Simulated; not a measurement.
# The MXene Zr3N2 with O ends: bands and core levels, part 3 of 3

Wanted: the XPS lines and the band structure of the MXene Zr3N2 with O ends.

DFT, PBE, plane-wave PAW, default files, scalar-relativistic.

So far. Step 3 (Layer-resolved bands, DOS and potential): The largest force component on a free atom is 0.000 eV/Å, so the atoms are at rest for these settings too. At the Fermi level the DOS is 1.52 states/eV a cell, and on the broadened curves Zr 4d holds 76 % of the total there.

**4. Core holes**

System of this step: Zr3N2O2. The cell holds 28 atoms: 8 O, 12 Zr and 8 N. Its edges and angles: a = 6.524 Å, b = 6.524 Å, c = 21.700 Å, α = 90.0°, β = 90.0°, γ = 120.0°. It derives from Zr3N2. How the cell was made: MXene sheet; termination: O; lattice typed at the start. Regions: L1, 4 atoms (4 O); L2, 4 atoms (4 Zr); L3, 4 atoms (4 N); in, 8 atoms (4 Zr and 4 N); rest, 8 atoms (4 Zr and 4 O). Vacuum lies along c.

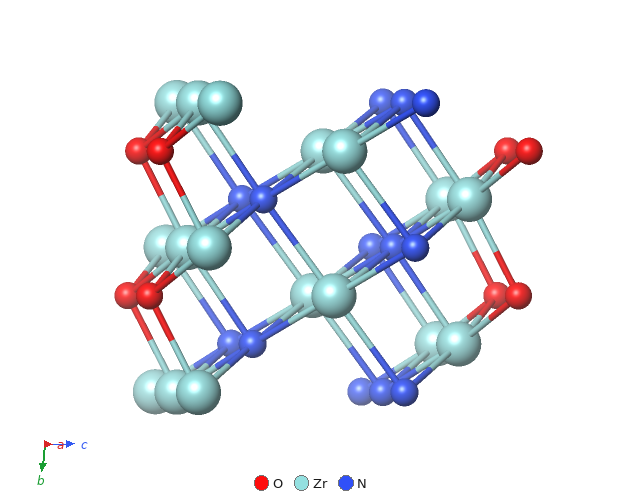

The cell of this step (oxygen red, zirconium light teal, nitrogen blue). Some periodic images of atoms are drawn too.

XPS shifts tell sites apart. Each chosen atom gets a core hole in a self-consistent pass of its own, in a cell repeated 2×2×1 to part the hole from its images.

The input, input.yaml:

```yaml
crystal:
  lattice:
    - [6.5243731821, 0.0, 0.0]
    - [-3.2621865911, 5.6502729195, 0.0]
    - [0.0, 0.0, 21.7]
  atoms:
    - { symbol: O, position: [0.3333333333, 0.1666666667, 0.6672533227] }
    - { symbol: O, position: [0.3333333333, 0.6666666667, 0.6672533227] }
    - { symbol: O, position: [0.8333333333, 0.1666666667, 0.6672533227] }
    - { symbol: O, position: [0.8333333333, 0.6666666667, 0.6672533227] }
    - { symbol: Zr, position: [0.1666666667, 0.3333333333, 0.6228797502] }
    - { symbol: Zr, position: [0.1666666667, 0.8333333333, 0.6228797502] }
    - { symbol: Zr, position: [0.6666666667, 0.3333333333, 0.6228797502] }
    - { symbol: Zr, position: [0.6666666667, 0.8333333333, 0.6228797502] }
    - { symbol: "N", position: [0.0, 0.0, 0.5639348206] }
    - { symbol: "N", position: [0.0, 0.5, 0.5639348206] }
    - { symbol: "N", position: [0.5, 0.0, 0.5639348206] }
    - { symbol: "N", position: [0.5, 0.5, 0.5639348206] }
    - { symbol: Zr, position: [0.3333333333, 0.1666666667, 0.5] }
    - { symbol: Zr, position: [0.3333333333, 0.6666666667, 0.5] }
    - { symbol: Zr, position: [0.8333333333, 0.1666666667, 0.5] }
    - { symbol: Zr, position: [0.8333333333, 0.6666666667, 0.5] }
    - { symbol: "N", position: [0.1666666667, 0.3333333333, 0.4360651794] }
    - { symbol: "N", position: [0.1666666667, 0.8333333333, 0.4360651794] }
    - { symbol: "N", position: [0.6666666667, 0.3333333333, 0.4360651794] }
    - { symbol: "N", position: [0.6666666667, 0.8333333333, 0.4360651794] }
    - { symbol: Zr, position: [0.0, 0.0, 0.3771202498] }
    - { symbol: Zr, position: [0.0, 0.5, 0.3771202498] }
    - { symbol: Zr, position: [0.5, 0.0, 0.3771202498] }
    - { symbol: Zr, position: [0.5, 0.5, 0.3771202498] }
    - { symbol: O, position: [0.3333333333, 0.1666666667, 0.3327466773] }
    - { symbol: O, position: [0.3333333333, 0.6666666667, 0.3327466773] }
    - { symbol: O, position: [0.8333333333, 0.1666666667, 0.3327466773] }
    - { symbol: O, position: [0.8333333333, 0.6666666667, 0.3327466773] }
kpoints:
  mp_grid: { grid: [6, 6, 1] }
scf:
  occupations: { method: fermi_dirac, width: 0.05 }
  n_extra_bands: 8
hamiltonian:
  xc: pbe
  pseudopotentials: { kind: paw }
output:
  forces: true
  write_potential: true
  volumetric_format: []
  core_levels:
    shells: { "N": "1s", Zr: "3d", O: "1s" }
    counted_from: fermi_level
    add_spin: false
```

Launch:

```bash
> dft run input.yaml --threads 4 --pin off --max-ram 6144MiB --backend cpu --events-out ev --progress --plain --runs-dir out
```

Numbers of over 12 decimals in the logs are rounded to 6 here.

The log of the run:

```text
[...]
Crystal: 28 atoms, lattice volume = 799.959 Å³
Basis set: ecut = 420 eV, 15589 PW (Γ), exchange–correlation on 90×90×300 points (8 copies of the dense FFT grid, shifted against one another)
Bands: 124, of which v1, the nominal top of the filled ones, is band 116 counted from 1 (115 counted from 0)
Symmetry: 48 space group operations
[...]
k-points: 7 of 36
[...]
SCF iter   1: F=—  HF=-57863.104321 eV  |F-HF|=—  |Δ(HF+E_count)|=         —  Δρ=3.79e-3  dr2=6.19e-1  ethr=1.77e-3  ⟨swp⟩=7.4  Hψ=4207  notcnv=0
[...]
SCF iter   8: F=-57863.031862 eV  HF=-57863.031862 eV  |F-HF|=5.53e-8  |Δ(HF+E_count)|=   3.99e-7  Δρ=1.59e-6  dr2=1.53e-8  ethr=4.31e-11  ⟨swp⟩=14.7  Hψ=8204  notcnv=0
SCF 1 converged in 8 iterations: F = -57863.031862 eV  dr2 = 1.53e-8
[...]
── core hole 1/4: 1s of O 0 ──
── 1s of O 0: 529.719 eV over the cell without the hole, in 12 iterations ──
── core hole 2/4: 3d of Zr 4 ──
── 3d of Zr 4: 179.641 eV over the cell without the hole, in 12 iterations ──
── core hole 3/4: 1s of N 8 ──
── 1s of N 8: 396.799 eV over the cell without the hole, in 11 iterations ──
── core hole 4/4: 3d of Zr 12 ──
── 3d of Zr 12: 178.677 eV over the cell without the hole, in 12 iterations ──
SCF converged after 8 iterations
Free energy (F): -57863.031862 eV
[...]
Internal energy: -57862.976034 eV  (E = F + TS)
E sigma→0 (E₀):  -57863.003948 eV
Entropy (-TS):   -0.055828 eV (-1.994 meV/atom)
Fermi energy:    3.997698 eV
[...]
--- Forces (eV/Å), atoms counted from 1 ---
  atom   1  O     -0.00000000    -0.00000000    -0.00043969
  atom   2  O     -0.00000000    -0.00000000    -0.00043969
  atom   3  O      0.00000000    -0.00000000    -0.00043969
  atom   4  O     -0.00000000     0.00000000    -0.00043969
  atom   5  Zr     0.00000000    -0.00000000    -0.00034527
  atom   6  Zr    -0.00000000    -0.00000000    -0.00034527
  atom   7  Zr    -0.00000000    -0.00000000    -0.00034527
  atom   8  Zr    -0.00000000    -0.00000000    -0.00034527
  atom   9  N     -0.00000000    -0.00000000    -0.00000281
  atom  10  N     -0.00000000    -0.00000000    -0.00000281
  atom  11  N     -0.00000000    -0.00000000    -0.00000281
  atom  12  N     -0.00000000    -0.00000000    -0.00000281
  atom  13  Zr    -0.00000000     0.00000000    -0.00000000
  atom  14  Zr     0.00000000    -0.00000000    -0.00000000
  atom  15  Zr    -0.00000000    -0.00000000    -0.00000000
  atom  16  Zr    -0.00000000    -0.00000000     0.00000000
  atom  17  N      0.00000000     0.00000000     0.00000281
  atom  18  N      0.00000000     0.00000000     0.00000281
  atom  19  N      0.00000000     0.00000000     0.00000281
  atom  20  N      0.00000000     0.00000000     0.00000281
  atom  21  Zr     0.00000000     0.00000000     0.00034527
  atom  22  Zr     0.00000000     0.00000000     0.00034527
  atom  23  Zr     0.00000000     0.00000000     0.00034527
  atom  24  Zr    -0.00000000     0.00000000     0.00034527
  atom  25  O      0.00000000     0.00000000     0.00043969
  atom  26  O     -0.00000000     0.00000000     0.00043969
  atom  27  O     -0.00000000     0.00000000     0.00043969
  atom  28  O     -0.00000000     0.00000000     0.00043969
  max |Σ_I F_I| component: 7.34e-17 eV/Å
--- Band table (eV; the first three rows and the last of 7) ---
  k-point 0: bands = [... 112 lower, 2.2542, 2.2542, 2.2542, 3.9894, 4.0662, 4.0662, 4.4540, 4.4540, ... 4 higher]
  k-point 1: bands = [... 112 lower, 2.3107, 2.5686, 2.5686, 3.7689, 4.2367, 4.2781, 4.4987, 4.6127, ... 4 higher]
  k-point 2: bands = [... 112 lower, 2.4876, 3.2558, 3.2558, 3.2827, 4.6000, 4.6419, 4.7237, 4.9077, ... 4 higher]
  k-point 6: bands = [... 112 lower, 3.7468, 3.7468, 3.7468, 3.7703, 3.7703, 3.7703, 4.6438, 4.6438, ... 4 higher]
--- Core levels from the Fermi level (as output.core_levels.counted_from types it; a hole's nearest image at 6.5 Å) ---
  the holes have no spin, as output.core_levels.add_spin types it
  atom         alike  shell      binding/eV   shift/eV difference/eV images/eV   SCF
  O 0              8     1s         529.719     +0.000       529.719         –    12
  Zr 4             8     3d         179.641     +0.000       179.641         –    12
  N 8              8     1s         396.799     +0.000       396.799         –    11
  Zr 12            4     3d         178.677     -0.964       178.677         –    12
  the dataset of O with a 1s hole: scattering error 0.001 eV (0.001 eV in the local channel); free atom: scalar-relativistic, large and small components
  the dataset of Zr with a 3d hole: scattering error 0.000 eV; free atom: scalar-relativistic, large and small components
  the two lines of Zr's 3d: 3d3/2 +1.430 eV and 3d5/2 -0.953 eV off its levels, 2 : 3 in strength
  the dataset of N with a 1s hole: scattering error 0.002 eV (0.002 eV in the local channel); free atom: scalar-relativistic, large and small components
```

The job ended after 2.6 min (4 threads of Arm Neoverse V1, shared host; peak memory 2.9 GiB).

Numbers from this step:

| Property | Result |
| --- | --- |
| free energy | -57863.0319 eV |
| energy at zero smearing | -57863.0039 eV |
| smearing term TS | 0.05583 eV |
| symmetry operations | 48 |

Levels are total-energy differences with one electron taken from the core. The electron goes to the Fermi level, so the difference is a binding energy from E_F. The hole's nearest image is 6.5 Å away, and the holes carry no spin, so absolute levels are rough.

```csv
atom,region,shell,level (eV),shift (eV),"potential at nucleus, shift (V)",j lines (eV),doubts
O1,layer 1,1s,529.72,-,+0.00,-,-
Zr5,layer 2,3d,179.64,+0.96,+0.56,181.07 / 178.69,-
N9,layer 3,1s,396.80,-,+0.00,-,-
Zr13,inner group,3d,178.68,+0.00,+0.00,180.11 / 177.72,-
```

Levels of p, d and f shells are means over their two j lines, weighted by degeneracy; the splitting comes from the atom's own solve. Shifts count from the last listed atom of each element. A higher potential at the nucleus binds core electrons more tightly, so that column is a rough initial-state shift.

The Zr 3d lines of the listed atoms alone (other atoms of the cell aren't counted), as Gaussians 0.5 eV wide, no depth weighting. Intensity against Zr 3d level; read off at these points:

```csv
Zr 3d level (eV),intensity (%)
176.750,0.00276
177.000,0.303
177.250,8.34
177.500,57.3
177.711,99.8
177.750,99.1
178.000,43.5
178.250,16.7
178.500,67.8
178.694,100.0
178.750,95.8
179.000,34.0
179.250,3.03
179.500,1.21
179.750,16.3
180.000,58.7
180.101,66.7
180.250,53.1
180.500,13.8
180.750,22.1
181.000,63.1
181.083,66.6
181.250,46.6
181.500,8.66
181.750,0.400
182.000,0.00476
```

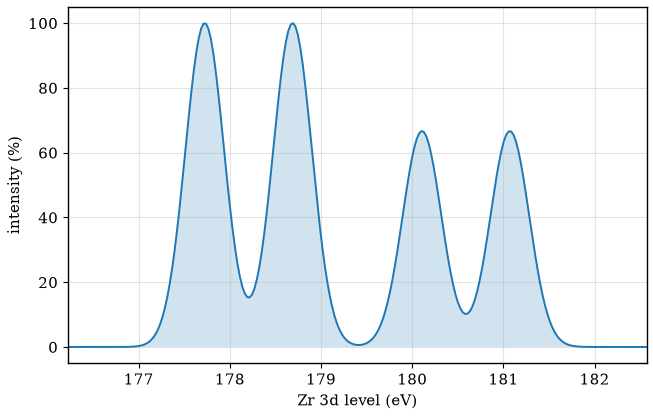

Intensity against Zr 3d level.

**5. What came out**

| Item | Value |
| --- | --- |
| work function | 4.54 eV |
| Zr core shifts among the listed atoms, from the last listed one | +0.00 to +0.96 eV |

The Fermi level of the MXene Zr3N2 with O ends lies 4.54 eV below the vacuum. Core shifts: Zr +0.00 to +0.96 eV. Among the sites run, the most bound Zr 3d level is that of Zr5 (layer 2), bonded to 3 O and 3 N; the least bound, 0.96 eV shallower, that of Zr13 (inner group), bonded to 6 N. That is the order that electronegative neighbours give as a rule, though screening of the hole enters too. At 1486.7 eV the valence spectrum has its highest listed peaks within 13 eV at 0.2 eV (Zr 4d), 0.7 eV (Zr 4d), 1.2 eV (Zr 4d), 4.5 eV (Zr 4d) and 5.8 eV (Zr 4d), and the deeper Zr 4p line at 28.1 eV is higher still (without the spin–orbit splitting that a measurement shows). The shell named is the one with most of the intensity, cross sections included, not always the one with most states there. Small or evenly spaced maxima in the DOS and spectra can be ripples of the k-mesh.

[Logs are printed without paths, hosts, clocks, repeated set-up lines and the standing remarks that a program may print on its own settings, such as how far it seeks lower states.]

[Hosts, paths, dates, database ids (printed as entryN), source tags and the programs' standing remarks are cut or masked in the printed files.]

[Maps of the electrostatic potential energy from the program leave out the sawtooth potential of an applied field or a dipole correction, so their vacuum need not be flat; work functions include it.]
